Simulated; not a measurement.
**Single-point calculation, with input and output: Au2Br**

Au2Br (P6/mmm, 3 atoms in the cell), computed with DFT, PBE, dispersion d3bjatm, plane waves, PAW, no spin polarisation.

The structure was built on a prototype by a generator; it need not be a known phase.

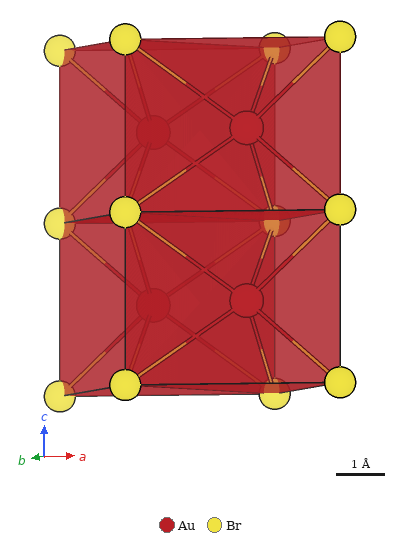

**Figure 1.** The structure (polyhedral view of the cell of the calculation, repeated 1 × 1 × 2, seen at an oblique angle; polyhedra are completed across the faces of the cell).

**Input file**
```yaml
crystal:
  lattice:
    - [4.6682327954, 0.0, 0.0]
    - [-2.3341163977, 4.0428081916, 0.0]
    - [0.0, 0.0, 3.6684916841]
  atoms:
    - { symbol: Au, position: [0.3333333333, 0.6666666667, 0.5] }
    - { symbol: Au, position: [0.6666666667, 0.3333333333, 0.5] }
    - { symbol: Br, position: [0.0, 0.0, 0.0] }
basis:
  ecutwfc: 420
  precision: f64
kpoints:
  mp_grid: { grid: [4, 4, 4] }
hamiltonian:
  xc: pbe
  dispersion: d3bjatm
scf:
  occupations: { method: gaussian, width: 0.1 }
  eigensolver: { kind: davidson }
output:
  forces: true
  eigenvalues: true
  stress: true
```

Machine: 1 thread of Intel Xeon (Granite Rapids), 192 GiB of memory available, shared host.

Run as:
```bash
dft run input.yaml --threads 1 --pin off --max-ram 2560MiB --backend cpu --events-out ev --progress --plain --runs-dir out
```

**Output**
```
Engine: dft, x86_64-unknown-linux-gnu
Pseudopotentials: kind: paw
Pseudopotential: Au, paw, valence charge 19, recommended cutoff 420 eV (normal), Au.paw
Pseudopotential: Br, paw, valence charge 7, recommended cutoff 420 eV (normal), Br.paw
Functional definition: PBE
  parameter kappa = 0.804
  parameter beta = 0.06672455060314922
  exchange = pbe_x(kappa = kappa, mu = beta*pi^2/3)
  correlation = pbe_c(beta = beta)
Crystal: 3 atoms, lattice volume = 69.235 Å³
Basis set: ecut = 420 eV, 1339 PW (Γ), exchange–correlation on 64×64×50 points (8 copies of the dense FFT grid, shifted against one another)
Bands: 27, of which v1, the nominal top of the filled ones, is band 23 counted from 1 (22 counted from 0)
Symmetry: 24 space group operations
Space group: P6/mmm (ITA 191), of the structure as read, at distance tolerance 4.1e-5 Å
k-points: 12 of 64
Non-local potential: Au, projectors of the file, l = 0: 3, l = 1: 2, l = 2: 2, l = 3: 1
Non-local potential: Br, projectors of the file, l = 0: 2, l = 1: 2, l = 2: 2
PAW form: soft (Blöchl's): semilocal exchange-correlation on the pseudo side does not see the compensation charge
PAW one-centre angular grid: Au, 590 points (default); XC on 64 Gauss nodes
PAW one-centre angular grid: Br, 110 points (default); XC on 64 Gauss nodes
Initial density: superposition of atomic densities (neutral atoms: chi_scale 0, normalization atom), corrected by the library's trained network
Initial wavefunctions: pseudopotential atomic-orbital guess
Functional: x = pbe(κ = 0.804, μ = 0.2195149727645171), c = pbe(β = 0.06672455060314922)
SCF iter   1: F=—  HF=-29081.679048 eV  |F-HF|=—  |Δ(HF+E_count)|=         —  Δρ=2.20e-3  dr2=5.23e-3  ethr=1.77e-3  ⟨swp⟩=7.2  Hψ=1291  notcnv=0
preconditioner: auto → Resta (q_TF=auto, 2.539 Å⁻¹)  ε∞=9.3  [insulator: Δε(μ)=0.344 eV  Ē_g=8.343 eV  σ=0.100 eV  W_gap=0.92  n_scr=20 (ndim 8)  ℏωp=24.0 eV  f_vac=0.000  D(μ)=0.82/eV (n_scr^D=0)  ε∞_Penn≈9.3]
SCF iter   2: F=—  HF=-29081.679203 eV  |F-HF|=—  |Δ(HF+E_count)|=   1.55e-4  Δρ=1.13e-3  dr2=1.06e-3  ethr=1.16e-5  ⟨swp⟩=3.0  Hψ=767  notcnv=0
iter 3 solved again at ethr=2.04e-7 eV; its pass at ethr=2.34e-6 eV (dr2=9.18e-5 eV) is discarded
SCF iter   3: F=—  HF=-29081.679354 eV  |F-HF|=—  |Δ(HF+E_count)|=   1.51e-4  Δρ=3.42e-4  dr2=9.05e-5  ethr=2.04e-7  ⟨swp⟩=2.2  Hψ=1217  notcnv=0
automatic band count: iteration 3 solves 26 bands in place of 27: the levels show a gap, and the empty bands left out lie too high to hold charge; the band table lists the bands solved (type scf.n_extra_bands for more)
SCF iter   4: F=—  HF=-29081.679420 eV  |F-HF|=—  |Δ(HF+E_count)|=   6.57e-5  Δρ=1.09e-4  dr2=1.31e-5  ethr=2.01e-7  ⟨swp⟩=3.0  Hψ=654  notcnv=0
SCF iter   5: F=—  HF=-29081.679425 eV  |F-HF|=—  |Δ(HF+E_count)|=   5.55e-6  Δρ=2.84e-5  dr2=7.92e-7  ethr=2.92e-8  ⟨swp⟩=3.2  Hψ=695  notcnv=0
SCF iter   6: F=-29081.679425 eV  HF=-29081.679425 eV  |F-HF|=3.41e-9  |Δ(HF+E_count)|=   1.03e-7  Δρ=5.91e-6  dr2=3.57e-8  ethr=1.76e-9  ⟨swp⟩=3.0  Hψ=687  notcnv=0
SCF 1 converged in 6 iterations: F = -29081.679425 eV  dr2 = 3.57e-8
  Residual-converged pass: ⟨swp⟩=3.6  Hψ=835  notcnv=0  max |occ|·‖R‖ = 5.6e-6 eV (tolerance 6.7e-6 eV)  dr2=3.57e-8  dr2_onsite=1.56e-9  max |Δocc| = 1.6e-9
  greatest PAW one-centre occupation: 1.000 electrons in one spin orbital (limit 2), on the Au atom at site 1 (counted from 0), in its partial waves of l = 0
```

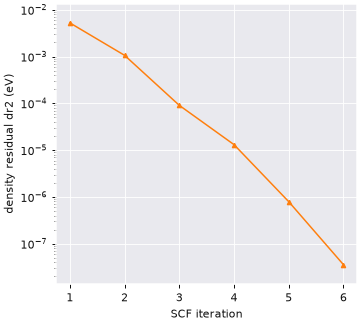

**Figure 2.** Convergence of the self-consistent field: density residual dr2 against the SCF iteration. The residual falls at every step.

```
SCF converged after 6 iterations
Free energy (F): -29081.679425 eV
Harris-Foulkes:  -29081.679425 eV  (|F-HF|=3.41e-9)
Internal energy: -29081.675292 eV  (E = F + TS)
E sigma→0 (E₀):  -29081.677358 eV
Entropy (-TS):   -0.004133 eV (-1.378 meV/atom)
Fermi energy:    11.045131 eV
--- Per-component energies (eV) ---
  E_band       = -700.960195
  E_kinetic    = 1341.707685
  E_local      = -5337.561830  (includes V_loc(G=0)·N_el)
  E_nonlocal   = 221.087737
  E_hartree    = 2230.459824
  E_xc         = -716.421877
  E_vxc        = -648.532814  (∫ρ·V_xc dr)
  E_paw        = -21662.464910  (= ΣΔE_a)
  E_vpaw       = -738.590680  (= ΣTr[D̂ρ^β])
  E_aug_tail   = 0.002726  (compensation charges beyond the density's cutoff)
  E_ewald      = -5157.300862
  E_disp       = -1.183785  (pairwise vdW)
  E_smearing   = -0.004133  (= −TS)
  E_closure    = -0.000000  (closes the sum)
  Σ components = -29081.679425   (vs F -29081.679425, Δ=0.00e0)
--- Forces (eV/Å), atoms counted from 1 ---
  atom   1  Au    -0.00000000    -0.00000000     0.00000000
  atom   2  Au     0.00000000     0.00000000     0.00000000
  atom   3  Br     0.00000000     0.00000000     0.00000000
  max |Σ_I F_I| component: 1.85e-17 eV/Å
--- Stress (GPa, compression-positive) ---
       -2.583923      -0.000000       0.000000
        0.000000      -2.583923       0.000000
        0.000000       0.000000      -2.194275
  P = ⅓ Tr σ = -2.4540 GPa (-24.540 kbar)
--- Band table (eV; the first three rows and the last of 12) ---
  k-point 0: bands = ["-93.2877", "-93.2704", "-44.9186", "-44.9186", "-44.7456", "-44.7456", "-44.6104", "-44.5763", "-4.0586", "6.1180", "6.6796", "6.6796", "7.4582", "7.4582", "7.5075", "7.8041", "7.8041", "8.5032", "9.0600", "9.0600", "9.1140", "9.9261", "9.9261", "15.5286", "15.5286", "16.4216"]
  k-point 1: bands = ["-93.2877", "-93.2704", "-44.9184", "-44.9184", "-44.7454", "-44.7454", "-44.6128", "-44.5784", "-3.8773", "5.2497", "6.9639", "6.9639", "7.4380", "7.4380", "7.6064", "7.6064", "8.0688", "8.5616", "8.5616", "8.9682", "9.5597", "10.1345", "10.1345", "16.1190", "16.5428", "16.5428"]
  k-point 2: bands = ["-93.2877", "-93.2704", "-44.9182", "-44.9182", "-44.7453", "-44.7453", "-44.6152", "-44.5806", "-3.6783", "4.4838", "7.3219", "7.3219", "7.5277", "7.5277", "7.5586", "7.5586", "7.8471", "7.8471", "8.4858", "9.4988", "10.2464", "10.2464", "11.3281", "12.6047", "18.1610", "18.1610"]
  k-point 11: bands = ["-93.2819", "-93.2761", "-44.9325", "-44.8639", "-44.8002", "-44.7308", "-44.6036", "-44.5921", "-3.6379", "5.6690", "6.4432", "6.5456", "6.6156", "6.8881", "7.6232", "7.7003", "9.1170", "9.1218", "9.2574", "9.3317", "9.7836", "9.9576", "10.8442", "11.7474", "15.8339", "15.9083"]
```

**Results in brief**

- outcome: converged
- space group (tolerance 0.01 Å): P6/mmm (191)
- electrons treated: 45
- free energy: −29081.6794 eV
- Fermi energy: 11.045 eV
- gap on the k-point mesh: none (metallic)
- pressure: −2.45 GPa
- largest force (length of the vector): under 0.001 eV/Å
- wall time: 1.1 s
- peak memory: 0.33 GiB

**Notes**

Settings chosen away from the usual ones: scf.eigensolver.kind set to davidson; basis.precision set to f64; kpoints.mp_grid.grid set to [4, 4, 4] (from [12, 12, 12]); hamiltonian.dispersion set to d3bjatm. These settings are looser than, or depart from, a standard set-up, so the numbers are not reference values for this system. Spin–orbit coupling is left out, which matters for Au. The cell holds an odd number of electrons but the run has no spin polarisation, so it comes out as a metal.
